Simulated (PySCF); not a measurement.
# C₃H₈O₂Si₂: what the fields show

```xyz
15

C     3.5062   -0.1974    0.8796
C     2.5644   -0.1507    0.1413
C     1.3887   -0.1018   -0.6900
Si   -0.1488   -0.6807    0.2823
O    -0.2970    0.1484    1.6727
O    -1.4547   -0.3573   -0.6071
Si   -2.9684    0.1986   -0.7839
H     4.3572   -0.2362    1.4911
H     1.2479    0.9232   -1.0428
H     1.5519   -0.7269   -1.5686
H    -0.1484   -2.1188    0.5271
H     0.4636    0.2903    2.2297
H    -2.9458    1.6525   -0.6327
H    -3.8207   -0.4285    0.2237
H    -3.3008   -0.2179   -2.1445
```

Geometry: GFN2-xTB.

Level of theory: PBE0/pcSseg-1, SCF density, gas phase, non-relativistic (PySCF 2.14.0).

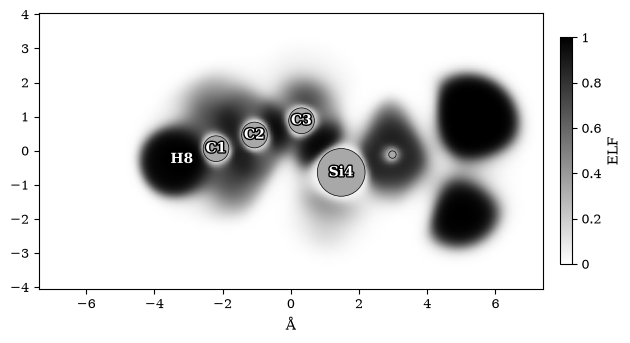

Figure 1. ELF on the plane of atoms C2, C3 and Si4. Grey discs cover the atomic cores.

**Read the bonding off the picture.**

The section cuts through C, Si and H sites. C–C (1.20 Å): the ELF peaks at about 0.85 between the atoms; a short, multiple covalent bond. C–Si (1.91 Å): the ELF peaks at about 0.95 between the atoms: a covalent bond. C–H (1.05 Å): the ELF climbs to about 1 towards the hydrogen, as it does in any bond to H (a covalent bond by its length). The ELF also peaks beside O6, away from the bonds: lone-pair regions.

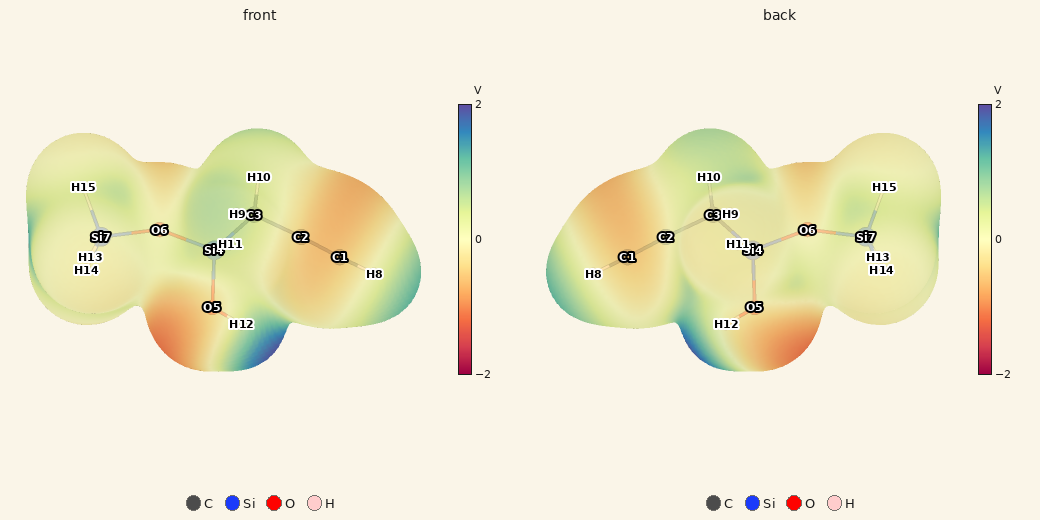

Figure 2. The molecular electrostatic potential painted on the density surface at 0.001 e/bohr³, seen from the front and from behind; the colour scale runs from red (negative) to blue (positive).

**Where is the surface potential most negative and most positive?**

The most negative region (about −1.1 V, or −25 kcal/mol for a unit charge) lies over O5, the most positive (about +1.8 V, or +42 kcal/mol for a unit charge) over H12. O5 is a likely acceptor of a hydrogen bond.

**What dipole moment does the calculation give?**

Its dipole moment is 0.51 D.

Time and hardware: the PBE0/pcSseg-1 NMR shielding run behind this (15 atoms in its input) took 57 s of wall time on one thread of Arm Neoverse N1, with a peak memory of 0.78 GiB. The host was shared, so the time is rough.
